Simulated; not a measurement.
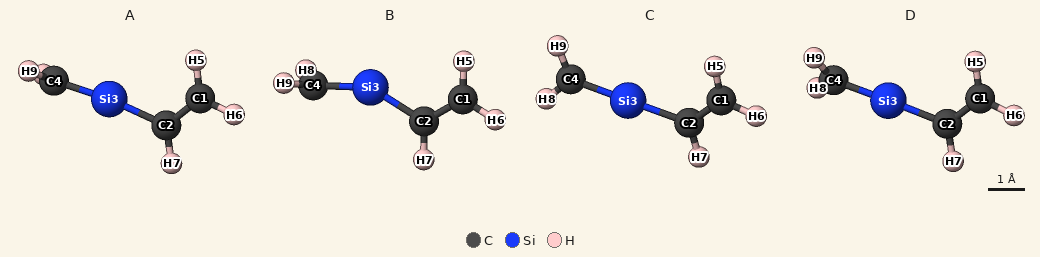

4 geometries from one relaxation of C₃H₅Si (charge +1), in shuffled order. The picture is a ball-and-stick view, seen at a tilt.

Theory: RKS PBE0-D4/def2-TZVP. Set-up: force threshold 0.005 eV/Å; at most 200 steps.

> Put them in the order of the run, from the start to the converged end.

C, D, A, B. They are steps 0, 6, 10, 19, at +0.388 eV, +0.172 eV, +0.046 eV relative to the last. H9 moves most after the best rigid fit: 1.14 Å. Largest moves by element: H 1.14 Å, Si 0.41 Å, C 0.21 Å. Among the contacts that change: C2–Si3 1.850 → 1.798 Å, Si3–C4 1.738 → 1.692 Å, C1–H5 1.079 → 1.085 Å, C2–H7 1.092 → 1.087 Å. Among the angles between lasting bonds that change: C2–Si3–C4 179.7° → 149.5°, C1–C2–Si3 125.3° → 120.0°, C1–C2–H7 119.2° → 122.1°. After 16 accepted moves (19 points after the start) the energy has fallen by 0.388 eV. Largest force component: 2 eV/Å at the start, 0.003 eV/Å at the end. The line search rejected the trial steps at points 2, 8, 14 of the run, counted from 0.

The PBE0-D4/def2-TZVP relaxation behind this (9 atoms in its input) needed 92 s of wall time on 2 threads of Intel Xeon Platinum 8259CL. Launch command: `dft run in.yaml --threads 2 --pin off --events-out ev --progress --plain --max-ram 4352MiB`. The host was shared, so the time is rough. The program was a development build.
